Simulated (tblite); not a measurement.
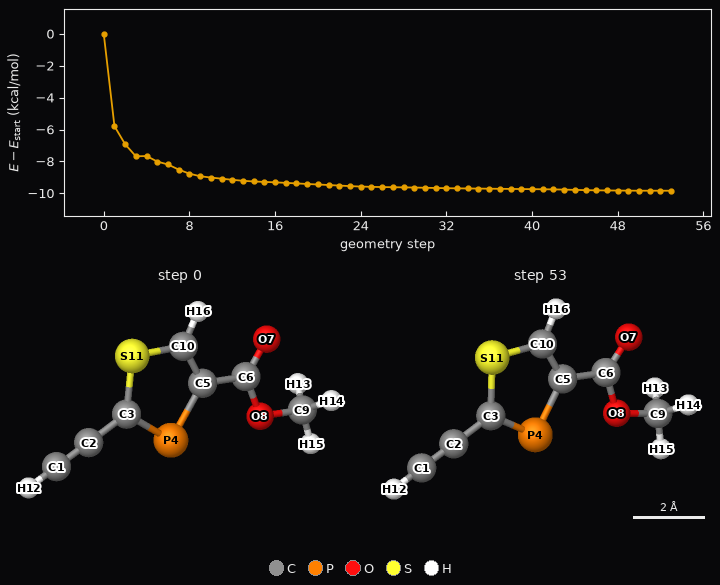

First and last geometry of a relaxation of C₇H₅O₂PS, with the history of the run. Style: ball-and-stick. Shown at a tilt.

Theory: GFN2-xTB geometry optimisation, gas phase (tblite 0.8.0). 

### What do the curves and the structures tell?

It converged. H15 moves most after the best rigid fit: 0.35 Å. By element the largest moves are H 0.35 Å, P 0.20 Å, C 0.19 Å, O 0.16 Å, S 0.04 Å. Among the contacts that change: C3–P4 1.853 → 1.728 Å, P4–C5 1.858 → 1.775 Å, C5–C10 1.393 → 1.363 Å, C6–O8 1.369 → 1.344 Å. Among the angles between lasting bonds that change: C2–C3–P4 118.4° → 124.3°, C2–C3–S11 122.8° → 117.7°, C5–C6–O8 113.3° → 108.9°. After 53 geometry steps the energy has fallen by 9.84 kcal/mol.
